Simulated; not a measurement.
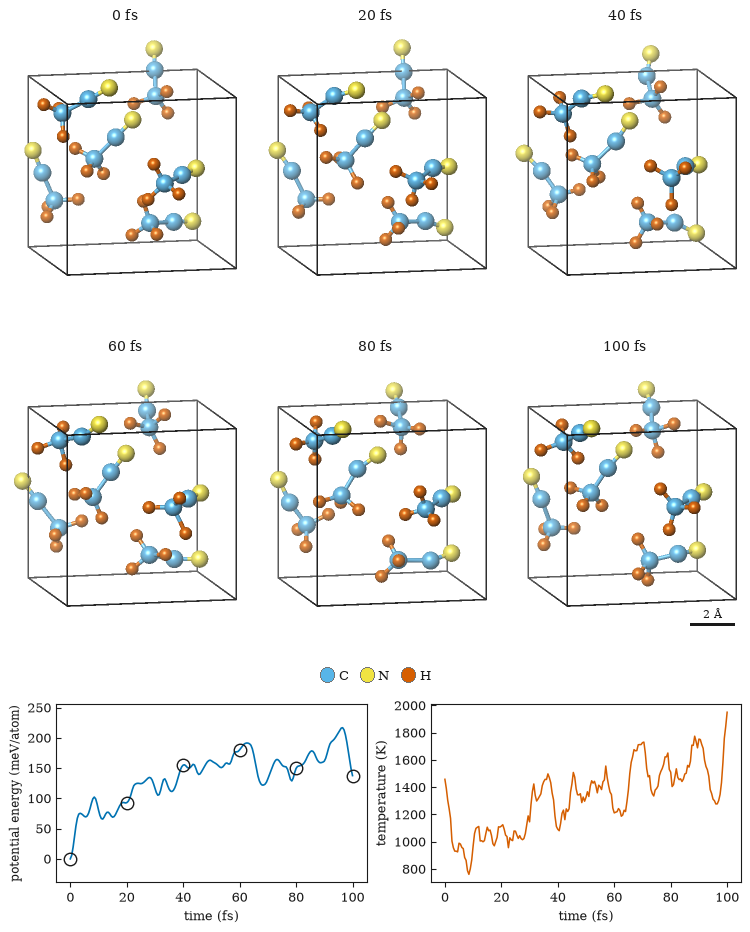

A Born-Oppenheimer molecular dynamics run of a periodic cell with 6 CH3CN at 0.784 g/cm³, 100 fs long. Frames and the history of the run. A ball-and-stick model of the simulation cell, seen slightly off an axis. Atoms that leave the cell re-enter on the other side.

Computed with DFT PBE, scalar-relativistic, plane waves, PAW. Settings: plane-wave cutoff 420 eV; k-point mesh 1 × 1 × 1; Fermi-Dirac smearing 0.05 eV; Langevin thermostat (NVT); set temperature 1500 K; time step 0.5 fs; friction 0.02 per fs.

The input:
```yaml
crystal:
  lattice:
    - [8.051748, 0.0, 0.0]
    - [0.0, 8.051748, 0.0]
    - [0.0, 0.0, 8.051748]
  atoms:
    - { symbol: C, position: [0.73032611, 0.90341224, 0.86496782] }
    - { symbol: C, position: [0.75208507, 1.02423783, 0.99674481] }
    - { symbol: "N", position: [0.77072343, 1.11981856, 1.10373479] }
    - { symbol: H, position: [0.80883339, 0.93517327, 0.75797725] }
    - { symbol: H, position: [0.76729356, 0.77993787, 0.91027006] }
    - { symbol: H, position: [0.59943087, 0.89708341, 0.82726581] }
    - { symbol: C, position: [0.05704005, 0.38607444, 0.87733042] }
    - { symbol: C, position: [0.19397171, 0.30979113, 0.96590761] }
    - { symbol: "N", position: [0.30320662, 0.24833567, 1.03798165] }
    - { symbol: H, position: [-0.06078178, 0.35149833, 0.93674216] }
    - { symbol: H, position: [0.06839108, 0.52191287, 0.88125767] }
    - { symbol: H, position: [0.05263972, 0.34475924, 0.74762712] }
    - { symbol: C, position: [0.30427469, 0.63531978, 0.55887623] }
    - { symbol: C, position: [0.41900665, 0.58374995, 0.68863089] }
    - { symbol: "N", position: [0.51100035, 0.54610081, 0.79404381] }
    - { symbol: H, position: [0.21190655, 0.7234344, 0.60847308] }
    - { symbol: H, position: [0.37340676, 0.69735357, 0.45906122] }
    - { symbol: H, position: [0.23659487, 0.52815323, 0.50646194] }
    - { symbol: C, position: [0.14272479, 0.95862877, 0.26803522] }
    - { symbol: C, position: [0.07137499, 0.95881426, 0.43253516] }
    - { symbol: "N", position: [0.01543265, 0.95718292, 0.56545238] }
    - { symbol: H, position: [0.13316187, 1.083129, 0.21091808] }
    - { symbol: H, position: [0.27608317, 0.92519543, 0.27495791] }
    - { symbol: H, position: [0.07711662, 0.86554961, 0.19047559] }
    - { symbol: C, position: [0.60598016, 0.13661683, 0.4850898] }
    - { symbol: C, position: [0.73720352, 0.25741277, 0.51019039] }
    - { symbol: "N", position: [0.84224658, 0.35431896, 0.5289806] }
    - { symbol: H, position: [0.66202003, 0.01788304, 0.44102865] }
    - { symbol: H, position: [0.53744971, 0.1164367, 0.60383114] }
    - { symbol: H, position: [0.51777012, 0.18184897, 0.38808768] }
    - { symbol: C, position: [0.6029241, 0.49867766, 0.19381705] }
    - { symbol: C, position: [0.76215999, 0.58067855, 0.18134995] }
    - { symbol: "N", position: [0.88894826, 0.64824511, 0.16841596] }
    - { symbol: H, position: [0.51047097, 0.56267685, 0.11674744] }
    - { symbol: H, position: [0.61309708, 0.37052828, 0.14800623] }
    - { symbol: H, position: [0.5630437, 0.4965223, 0.32387415] }
basis:
  ecutwfc: 420.0
kpoints:
  mp_grid: { grid: [1, 1, 1] }
hamiltonian:
  xc: pbe
scf:
  occupations: { method: fermi_dirac, width: 0.05 }
  lower_state_search: "off"
md:
  timestep: 0.5
  n_steps: 200
  ensemble: nvt_langevin
  temperature: 1500.0
  initial_velocities: maxwell_boltzmann
  seed: 885543
  friction: 0.02
```

Run as
```bash
dft run input.yaml --threads 1 --pin off --max-ram 3072MiB --backend cpu --events-out ev --progress --plain --runs-dir out
```

**What do the frames and curves show?**

Over the second half the temperature averages 1486 K (spread ±165 K). The potential energy in the second half lies on average 165 meV per atom above the first frame. Root-mean-square distances from the starting positions over the second half, with the common drift of all atoms taken out: H 1.23 Å, N 0.67 Å, C 0.44 Å. The heavy atoms stay within a fraction of a molecule's size of their starting places, while the hydrogen atoms travel further, as molecules turn; so short a run doesn't tell a liquid from a solid.

Limits of the set-up: the periodic images lie only 8.1 Å apart, so the values are limited by the cell's size.

The run took 10 min on 1 thread of Arm Neoverse V1 (shared host), peak memory 0.48 GiB.
